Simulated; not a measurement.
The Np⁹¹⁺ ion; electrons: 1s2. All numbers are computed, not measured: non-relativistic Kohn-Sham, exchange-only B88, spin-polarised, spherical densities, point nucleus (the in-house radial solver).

```
Z 93
configuration [He]
relativity non-relativistic
functional b88,
spin polarised
nucleus point
```

Wanted: the number of electrons inside radius r (solid) and the radial density 4πr²ρ (dashed).

The count levels off at 2 electrons. Half of them lie within 0.0144 bohr, 90 % within 0.0288 bohr and 99 % within 0.0454 bohr. The radial density has a single maximum, so no shell boundary shows.

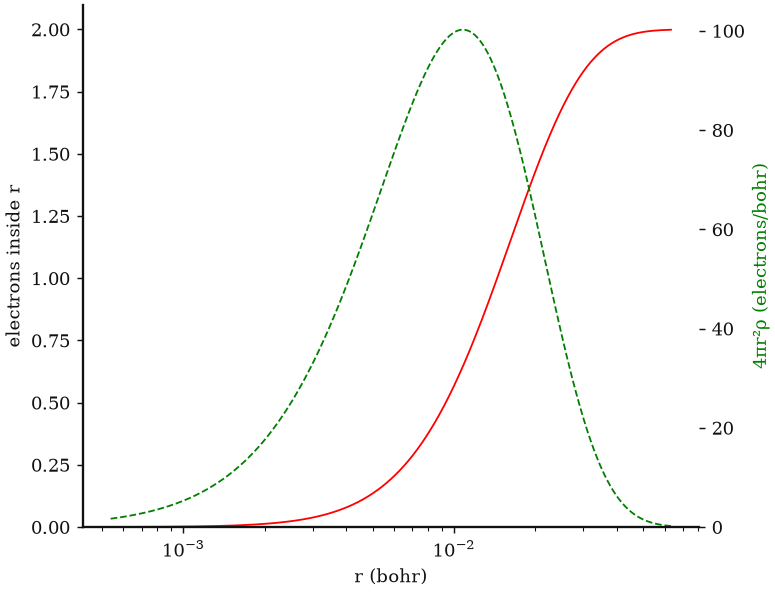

Cost: the run behind this needed 0.09 s of wall time on one thread (processor not recorded).
